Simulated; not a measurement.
# States layer by layer in eight layers of MgSe(001)

The density of states of eight layers of MgSe(001), projected onto the atoms of each layer (PBEsol, 8 × 8 k-points in the plane). Symbols along the top name the layers, the dashed line is the valence edge. The brightest or darkest 1 % of values share one colour.

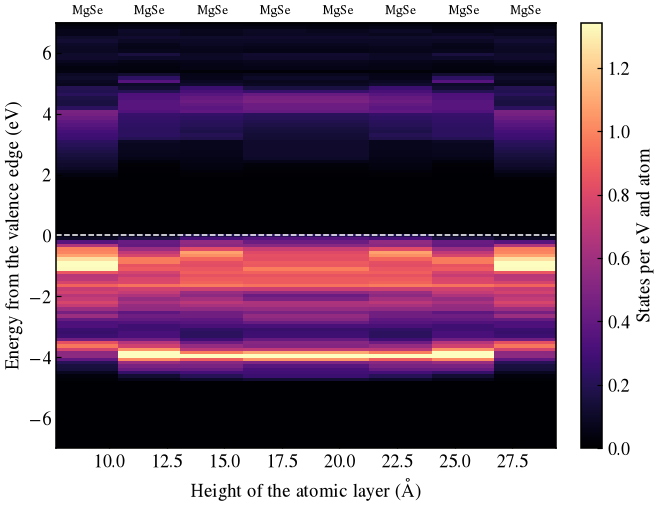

On this mesh of k-points the gap is 1.79 eV, and no layer has states in it.

Values given without a source come from calculations.

Cost of the run (relaxation of atoms and DOS, PBEsol, MgSe, 16 atoms, k-mesh 8×8×1, cutoff 420 eV): 6.1 min of wall time on 4 threads of Arm Neoverse N1, shared host.
